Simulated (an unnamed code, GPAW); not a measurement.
# A 7-layer slab of Hf(0001): work function by functional and basis, part 2 of 4

How far do functional and basis move the work function of a 7-layer slab of Hf(0001)?

GPAW 26.7.0 and the unnamed code; unnamed-code plane waves; slab in vacuum with a dipole correction, relaxation (the session's first sound run).

So far: Starting point; Relaxation.

### Step 2. Relaxation (continued)

The valence density, planar mean oscillates, so the rows of the table below give means over windows of 2.6 Å about each position, cut where the curve ends. Its maxima inside the range that stand out by 2 % of the span (Å: e/Å³): 7.9: 3.03, 10.5: 3.08, 13.0: 3.02, 15.6: 3.08, 18.2: 3.02, 20.8: 3.04, 23.1: 3.08. Its minima: 9.2: 0.193, 11.8: 0.190, 14.3: 0.187, 16.9: 0.193, 19.5: 0.176, 21.9: 0.225.

Valence density, planar mean against z; means over each step:

| z (Å) | valence density, planar mean (e/Å³) |
| --- | --- |
| 1.30 | 0 |
| 3.90 | 6.5e-4 |
| 6.50 | 0.341 |
| 9.10 | 1.20 |
| 11.70 | 1.20 |
| 14.30 | 1.19 |
| 16.90 | 1.23 |
| 19.50 | 1.11 |
| 22.10 | 1.35 |
| 24.70 | 0.261 |
| 27.30 | 5.3e-4 |
| 29.90 | 0 |

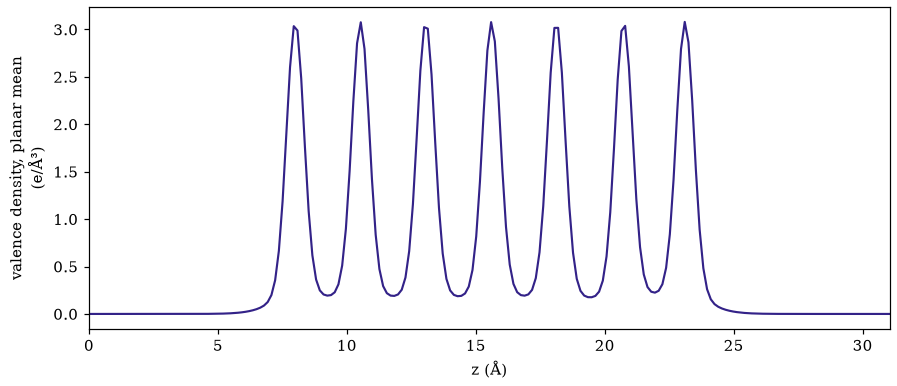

Valence density, planar mean, plotted against z.

The relaxation lowered the energy of the cell by 0.0539 eV.

### Step 3. The slab's potential

The work function is the vacuum plateau of the electrostatic potential less the Fermi level; a dipole layer lets the two faces have plateaus of their own.

This step: GPAW, PAW setups; slab in vacuum (GPAW 26.7.0).

Contents of run.py:

```python
import json
import numpy as np
from ase import Atoms
from gpaw import GPAW, PW

slab = Atoms(
    ['Hf', 'Hf', 'Hf', 'Hf', 'Hf', 'Hf', 'Hf'],
    positions=[
        [0.00000, 0.00000, 8.00000],
        [3.20000, 1.84752, 10.53120],
        [0.00000, 0.00000, 13.06240],
        [3.20000, 1.84752, 15.60801],
        [-0.00000, 0.00000, 18.12082],
        [3.20000, 1.84752, 20.73384],
        [-0.00000, 0.00000, 23.11307]],
    cell=[[3.2, 0.0, 0.0], [1.6, 2.77128, 0.0], [0.0, 0.0, 31.1872]],
    pbc=[True, True, False])

slab.calc = GPAW(mode=PW(400), xc='PBE', kpts={'size': (11, 11, 1), 'gamma': True},
                 occupations={'name': 'fermi-dirac', 'width': 0.1}, nbands='160%',
                 convergence={'density': 1e-05}, maxiter=200,
                 poissonsolver={'dipolelayer': 'xy'},
                 symmetry={'tolerance': 1e-3}, txt='slab.txt')
result = {}
energy = slab.get_potential_energy()
fermi = slab.calc.get_fermi_level()
v = slab.calc.get_electrostatic_potential().mean((0, 1)) - fermi
n = slab.calc.get_pseudo_density().mean((0, 1))
L = slab.cell[2, 2]
z = np.arange(len(v)) * L / len(v)
low, high = slab.positions[:, 2].min(), slab.positions[:, 2].max()
below, above = np.interp([low - 5.8, high + 5.8], z, v)
slopes = [np.interp(x, z, np.gradient(v, z)) for x in (low - 5.8, high + 5.8)]
eps = np.array([[slab.calc.get_eigenvalues(k, s) for k in range(len(slab.calc.get_ibz_k_points()))]
                for s in range(slab.calc.get_number_of_spins())]) - fermi
top, bottom = eps[eps < 0].max(), eps[eps > 0].min()
dipole = slab.get_dipole_moment()[2]
print(f'energy {energy:.4f} eV, Fermi level {fermi:.4f} eV, dipole {dipole:.5f} e A')
print(f'potential 5.8 A off the faces, from the Fermi level: lower {below:.4f} eV, upper {above:.4f} eV')
print(f'slope of the potential there: lower {slopes[0]:.5f}, upper {slopes[1]:.5f} eV/A')
print(f'nearest levels on the mesh: {top:.4f} and {bottom:.4f} eV')
print('magnetic moment', round(slab.get_magnetic_moment(), 3))
result.update(energy=energy, fermi=fermi, dipole=dipole, below=below, above=above, slopes=slopes, edges=[top, bottom],
              z=z.tolist(), v=v.tolist(), n=n.tolist(), positions=slab.positions.tolist(),
              forces=slab.get_forces(apply_constraint=False).tolist(), moments=slab.get_magnetic_moments().tolist())
json.dump(result, open('result.json', 'w'))
```

The run is started by

```console
$ OMP_NUM_THREADS=1 OPENBLAS_NUM_THREADS=1 python run.py
```

Numbers of over 12 decimals in the logs are rounded to 6 here.

The log of the run:

```text
energy -50.6122 eV, Fermi level 3.8447 eV, dipole 0.00055 e A
potential 5.8 A off the faces, from the Fermi level: lower 4.3648 eV, upper 4.3355 eV
slope of the potential there: lower -0.00028, upper 0.00029 eV/A
nearest levels on the mesh: -0.0108 and 0.0197 eV
magnetic moment 0.0
```

This step gave:

| Property | Result |
| --- | --- |
| dipole along the normal | 5.49e-4 e·Å |
| levels nearest the Fermi level on the mesh | -0.01082, 0.01972 eV from the Fermi level |
| upper work function | 4.336 eV |
| lower work function | 4.365 eV |

The electrostatic potential energy of an electron (without an applied field's), less the Fermi level, planar mean oscillates, so the rows of the table below give means over windows of 2.49 Å about each position, cut where the curve ends. Its maxima inside the range that stand out by 2 % of the span (Å: eV): 9.3: -0.443, 11.8: -0.655, 14.3: -0.637, 16.9: -0.805, 19.4: -0.245, 21.9: -1.46. Its minima: 8.0: -22.8, 10.5: -22.6, 13.1: -22.5, 15.6: -22.7, 18.1: -22.5, 20.7: -22.5, 23.1: -22.6.

The electrostatic potential energy of an electron (without an applied field's), less the Fermi level, planar mean by z; means over each step:

| z (Å) | electrostatic potential energy of an electron (without an applied field's), less the Fermi level, planar mean (eV) |
| --- | --- |
| 1.25 | 4.36 |
| 3.74 | 4.35 |
| 6.23 | 1.20 |
| 8.71 | -9.86 |
| 11.21 | -9.89 |
| 13.70 | -9.87 |
| 16.19 | -10.0 |
| 18.68 | -9.71 |
| 21.17 | -10.3 |
| 23.66 | -9.11 |
| 26.15 | 4.11 |
| 28.64 | 4.33 |

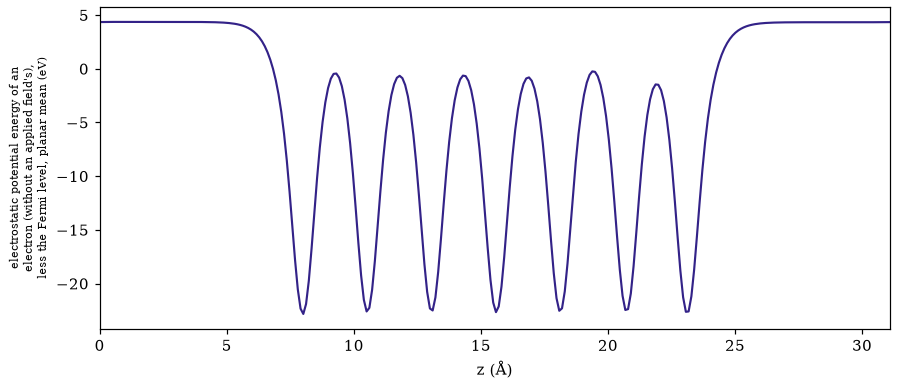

Electrostatic potential energy of an electron (without an applied field's), less the Fermi level, planar mean against z.

The pseudo valence density, planar mean oscillates, so the rows of the table below give means over windows of 2.6 Å about each position, cut where the curve ends. Its maxima inside the range that stand out by 2 % of the span (Å: e/Å³): 8.0: 1.18, 10.6: 1.15, 13.0: 1.16, 15.6: 1.18, 18.2: 1.16, 20.8: 1.16, 23.2: 1.17. Its minima: 9.3: 0.193, 11.7: 0.192, 14.3: 0.187, 16.9: 0.192, 19.5: 0.176, 21.9: 0.224.

Pseudo valence density, planar mean against z; means over each step:

| z (Å) | pseudo valence density, planar mean (e/Å³) |
| --- | --- |
| 1.30 | 1.9e-6 |
| 3.90 | 6.6e-4 |
| 6.50 | 0.175 |
| 9.10 | 0.549 |
| 11.70 | 0.549 |
| 14.30 | 0.544 |
| 16.90 | 0.559 |
| 19.50 | 0.514 |
| 22.10 | 0.609 |
| 24.70 | 0.144 |
| 27.30 | 5.4e-4 |
| 29.90 | 1.6e-6 |

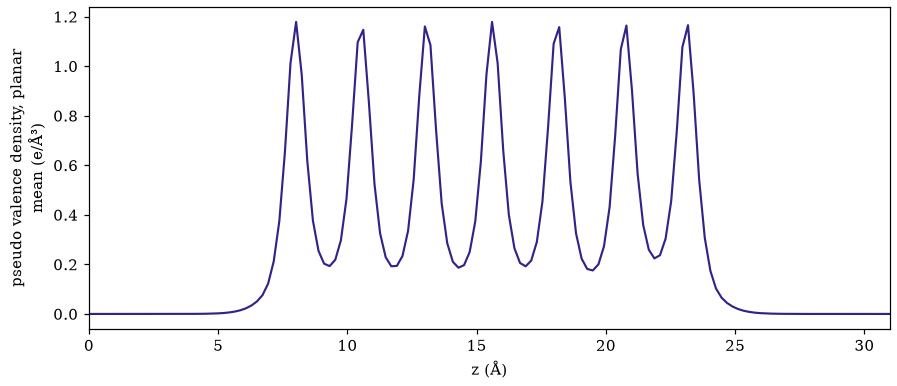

Pseudo valence density, planar mean against z.

Force by atom:

| atom | x (eV/Å) | y (eV/Å) | z (eV/Å) | size |
| --- | --- | --- | --- | --- |
| Hf1 | 0.000 | 0.000 | 0.546 | 0.546 |
| Hf2 | 0.000 | 0.000 | -0.699 | 0.699 |
| Hf3 | 0.000 | 0.000 | 0.139 | 0.139 |
| Hf4 | 0.000 | 0.000 | 0.000 | 0.000 |
| Hf5 | 0.000 | 0.000 | 0.002 | 0.002 |
| Hf6 | 0.000 | 0.000 | -0.012 | 0.012 |
| Hf7 | 0.000 | 0.000 | 0.024 | 0.024 |

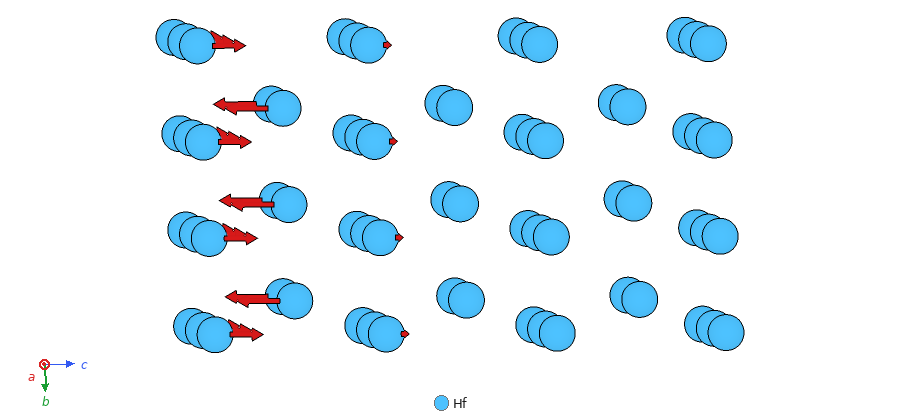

Force as arrows, the longest 0.699 eV/Å. 2×3×1 cells are drawn. Some periodic images of atoms are drawn too.

The potential is flat to 2.9e-4 eV/Å where it is read, so the vacuum is wide enough. The geometry is the other program's minimum; here the largest force on a free atom is 0.024 eV/Å.

### Step 4. Self-consistent run: xc = "LDA"

The same geometry under LDA, to see how far the functional moves the levels against the vacuum.

run.py, as its differences from that of step 3:

```diff
@@ -18,3 +18,3 @@
 
-slab.calc = GPAW(mode=PW(400), xc='PBE', kpts={'size': (11, 11, 1), 'gamma': True},
+slab.calc = GPAW(mode=PW(400), xc='LDA', kpts={'size': (11, 11, 1), 'gamma': True},
                  occupations={'name': 'fermi-dirac', 'width': 0.1}, nbands='160%',
```

The log of the run:

```text
energy -55.7828 eV, Fermi level 3.5736 eV, dipole 0.00119 e A
potential 5.8 A off the faces, from the Fermi level: lower 4.5537 eV, upper 4.5113 eV
slope of the potential there: lower -0.00022, upper 0.00023 eV/A
nearest levels on the mesh: -0.0316 and 0.0025 eV
magnetic moment 0.0
```

Numbers from this step:

| Item | Value |
| --- | --- |
| dipole along the normal | 0.001193 e·Å |
| levels nearest the Fermi level on the mesh | -0.03157, 0.002513 eV from the Fermi level |
| upper work function | 4.511 eV |
| lower work function | 4.554 eV |

The electrostatic potential energy of an electron (without an applied field's), less the Fermi level, planar mean oscillates, so the rows of the table below give means over windows of 2.49 Å about each position, cut where the curve ends. Its maxima inside the range that stand out by 2 % of the span (Å: eV): 9.3: -0.135, 11.8: -0.335, 14.3: -0.324, 16.9: -0.490, 19.4: 0.0658, 21.9: -1.13. Its minima: 8.0: -22.5, 10.5: -22.3, 13.1: -22.2, 15.6: -22.3, 18.1: -22.2, 20.7: -22.1, 23.1: -22.3.

Table of electrostatic potential energy of an electron (without an applied field's), less the Fermi level, planar mean by z; means over each step:

| z (Å) | electrostatic potential energy of an electron (without an applied field's), less the Fermi level, planar mean (eV) |
| --- | --- |
| 1.25 | 4.55 |
| 3.74 | 4.54 |
| 6.23 | 1.43 |
| 8.71 | -9.53 |
| 11.21 | -9.55 |
| 13.70 | -9.53 |
| 16.19 | -9.69 |
| 18.68 | -9.37 |
| 21.17 | -9.97 |
| 23.66 | -8.81 |
| 26.15 | 4.29 |
| 28.64 | 4.51 |

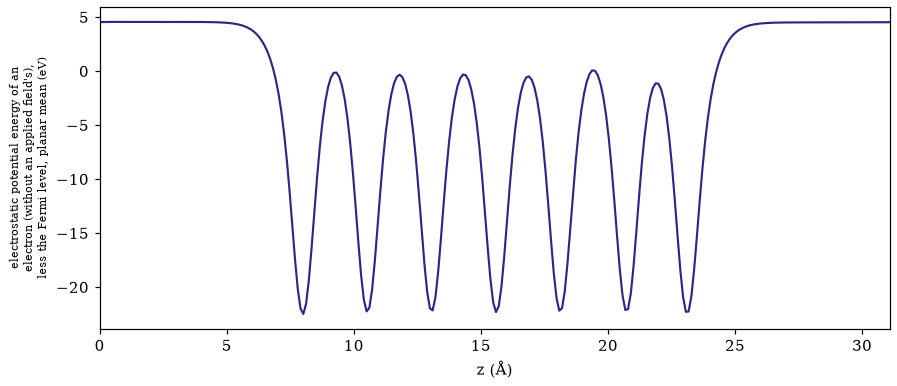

Electrostatic potential energy of an electron (without an applied field's), less the Fermi level, planar mean, plotted against z.

The pseudo valence density, planar mean oscillates, so the rows of the table below give means over windows of 2.6 Å about each position, cut where the curve ends. Its maxima inside the range that stand out by 2 % of the span (Å: e/Å³): 8.0: 1.18, 10.6: 1.15, 13.0: 1.16, 15.6: 1.18, 18.2: 1.16, 20.8: 1.16, 23.2: 1.17. Its minima: 9.3: 0.191, 11.7: 0.191, 14.3: 0.185, 16.9: 0.191, 19.5: 0.174, 21.9: 0.223.

Table of pseudo valence density, planar mean by z; means over each step:

| z (Å) | pseudo valence density, planar mean (e/Å³) |
| --- | --- |
| 1.30 | 1.6e-6 |
| 3.90 | 6.5e-4 |
| 6.50 | 0.175 |
| 9.10 | 0.549 |
| 11.70 | 0.549 |
| 14.30 | 0.544 |
| 16.90 | 0.559 |
| 19.50 | 0.514 |
| 22.10 | 0.609 |
| 24.70 | 0.144 |
| 27.30 | 5.3e-4 |
| 29.90 | 1.4e-6 |

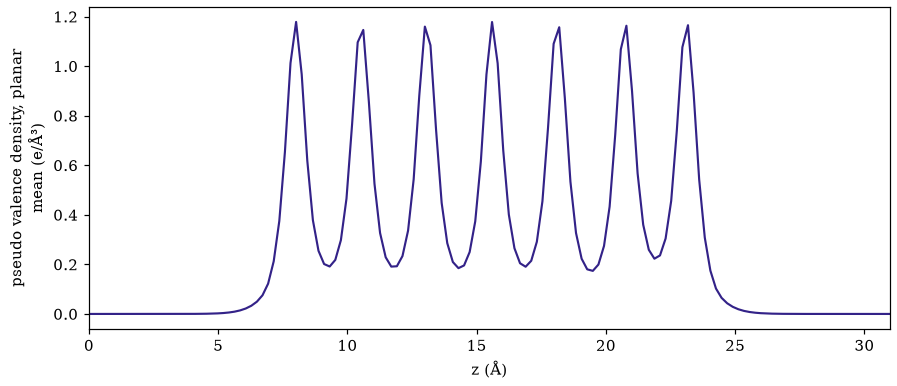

Pseudo valence density, planar mean against z.

Force by atom:

| atom | x (eV/Å) | y (eV/Å) | z (eV/Å) | size |
| --- | --- | --- | --- | --- |
| Hf1 | 0.00 | 0.00 | 1.04 | 1.04 |
| Hf2 | 0.00 | 0.00 | -0.71 | 0.71 |
| Hf3 | 0.00 | 0.00 | 0.12 | 0.12 |
| Hf4 | 0.00 | 0.00 | 0.02 | 0.02 |
| Hf5 | 0.00 | 0.00 | -0.04 | 0.04 |
| Hf6 | 0.00 | 0.00 | 0.15 | 0.15 |
| Hf7 | 0.00 | 0.00 | -0.57 | 0.57 |

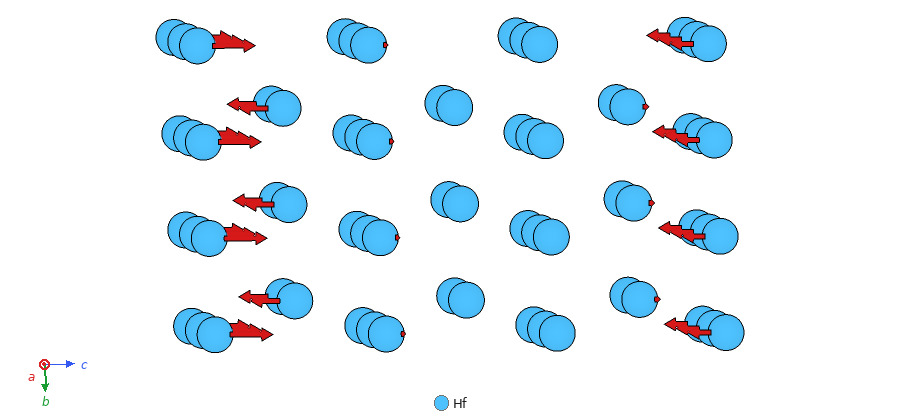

Force as arrows, the longest 1.04 eV/Å. 2×3×1 cells are drawn. Some periodic images of atoms are drawn too.

The upper face's work function is 4.511 eV, against 4.336 eV in the first plane-wave PBE run at this geometry.

### Step 5. Self-consistent run: xc = "RPBE"

The same geometry under RPBE, to see how far the functional moves the levels against the vacuum.

run.py, as its differences from that of step 4:

```diff
@@ -18,3 +18,3 @@
 
-slab.calc = GPAW(mode=PW(400), xc='LDA', kpts={'size': (11, 11, 1), 'gamma': True},
+slab.calc = GPAW(mode=PW(400), xc='RPBE', kpts={'size': (11, 11, 1), 'gamma': True},
                  occupations={'name': 'fermi-dirac', 'width': 0.1}, nbands='160%',
```

The log of the run:

```text
energy -47.9097 eV, Fermi level 3.9485 eV, dipole 0.00007 e A
potential 5.8 A off the faces, from the Fermi level: lower 4.2555 eV, upper 4.2360 eV
slope of the potential there: lower -0.00034, upper 0.00035 eV/A
nearest levels on the mesh: -0.0059 and 0.0180 eV
magnetic moment 0.0
```

This step gave:

```yaml
dipole_along_the_normal: 6.67e-5 e·Å
levels_nearest_the_fermi_level_on_the_mesh: -0.005867, 0.01799 eV from the Fermi level
upper_work_function: 4.236 eV
lower_work_function: 4.255 eV
```

The electrostatic potential energy of an electron (without an applied field's), less the Fermi level, planar mean oscillates, so the rows of the table below give means over windows of 2.49 Å about each position, cut where the curve ends. Its maxima inside the range that stand out by 2 % of the span (Å: eV): 9.3: -0.544, 11.8: -0.760, 14.3: -0.740, 16.9: -0.908, 19.4: -0.348, 21.9: -1.56. Its minima: 8.0: -22.9, 10.5: -22.7, 13.1: -22.6, 15.6: -22.8, 18.1: -22.6, 20.7: -22.6, 23.1: -22.7.

The electrostatic potential energy of an electron (without an applied field's), less the Fermi level, planar mean by z; means over each step:

| z (Å) | electrostatic potential energy of an electron (without an applied field's), less the Fermi level, planar mean (eV) |
| --- | --- |
| 1.25 | 4.25 |
| 3.74 | 4.24 |
| 6.23 | 1.09 |
| 8.71 | -9.96 |
| 11.21 | -10.00 |
| 13.70 | -9.97 |
| 16.19 | -10.1 |
| 18.68 | -9.81 |
| 21.17 | -10.4 |
| 23.66 | -9.21 |
| 26.15 | 4.00 |
| 28.64 | 4.24 |

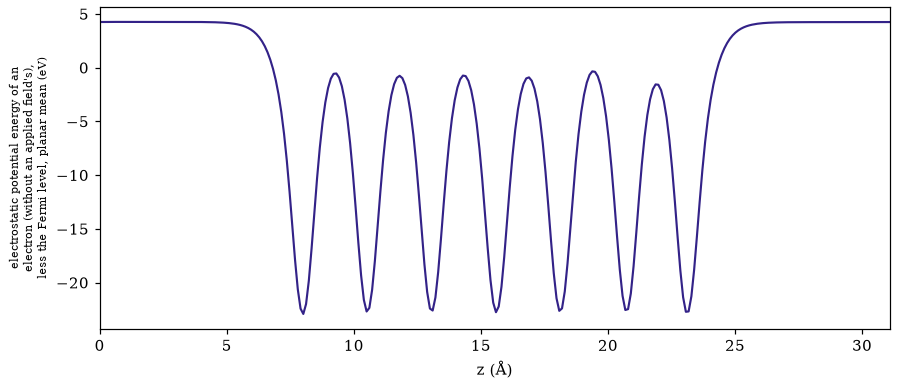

Electrostatic potential energy of an electron (without an applied field's), less the Fermi level, planar mean, plotted against z.

The upper face's work function is 4.236 eV, against 4.336 eV in the first plane-wave PBE run at this geometry.

### Step 6. OptPBE vdW: xc = "optPBE-vdW"

The same geometry under optPBE-vdW, to see how far the functional moves the levels against the vacuum (the van der Waals functionals take revPBE setups).

run.py, as its differences from that of step 5:

```diff
@@ -18,3 +18,3 @@
 
-slab.calc = GPAW(mode=PW(400), xc='RPBE', kpts={'size': (11, 11, 1), 'gamma': True},
+slab.calc = GPAW(mode=PW(400), xc='optPBE-vdW', kpts={'size': (11, 11, 1), 'gamma': True},
                  occupations={'name': 'fermi-dirac', 'width': 0.1}, nbands='160%',
```

The log of the run:

```text
energy -169.7349 eV, Fermi level 3.7767 eV, dipole 0.00104 e A
potential 5.8 A off the faces, from the Fermi level: lower 4.5361 eV, upper 4.4969 eV
slope of the potential there: lower -0.00058, upper 0.00057 eV/A
nearest levels on the mesh: -0.0104 and 0.0191 eV
magnetic moment 0.0
```

This step gave:

| Item | Value |
| --- | --- |
| dipole along the normal | 0.001039 e·Å |
| levels nearest the Fermi level on the mesh | -0.01041, 0.01914 eV from the Fermi level |
| upper work function | 4.497 eV |
| lower work function | 4.536 eV |

The electrostatic potential energy of an electron (without an applied field's), less the Fermi level, planar mean oscillates, so the rows of the table below give means over windows of 2.49 Å about each position, cut where the curve ends. Its maxima inside the range that stand out by 2 % of the span (Å: eV): 9.3: -0.489, 11.8: -0.695, 14.3: -0.678, 16.9: -0.848, 19.4: -0.283, 21.9: -1.51. Its minima: 8.0: -22.8, 10.5: -22.6, 13.1: -22.5, 15.6: -22.6, 18.1: -22.5, 20.7: -22.4, 23.1: -22.6.

Electrostatic potential energy of an electron (without an applied field's), less the Fermi level, planar mean against z; means over each step:

| z (Å) | electrostatic potential energy of an electron (without an applied field's), less the Fermi level, planar mean (eV) |
| --- | --- |
| 1.25 | 4.53 |
| 3.74 | 4.52 |
| 6.23 | 1.27 |
| 8.71 | -9.85 |
| 11.21 | -9.89 |
| 13.70 | -9.86 |
| 16.19 | -10.0 |
| 18.68 | -9.70 |
| 21.17 | -10.3 |
| 23.66 | -9.08 |
| 26.15 | 4.23 |
| 28.64 | 4.50 |

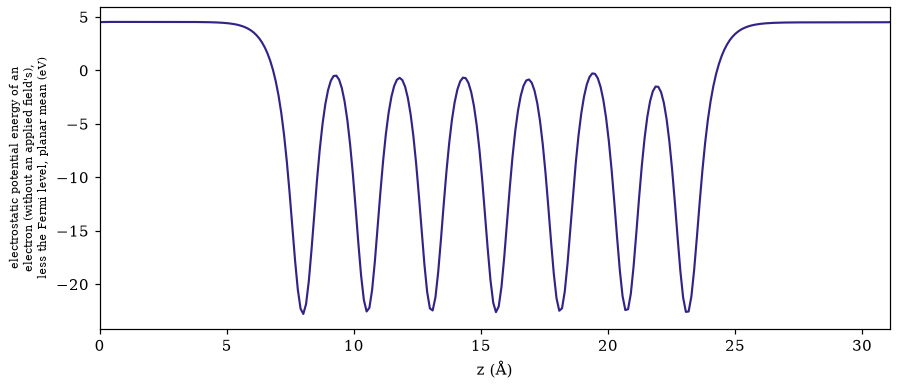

Electrostatic potential energy of an electron (without an applied field's), less the Fermi level, planar mean against z.

The upper face's work function is 4.497 eV, against 4.336 eV in the first plane-wave PBE run at this geometry.

(Part 2 of 4 ends here.)

[Logs are printed without paths, hosts, clocks, repeated set-up lines and the standing remarks that a program may print on its own settings, such as how far it seeks lower states.]

[Hosts, paths, dates, database ids (printed as entryN), source tags and the programs' standing remarks are cut or masked in the printed files.]
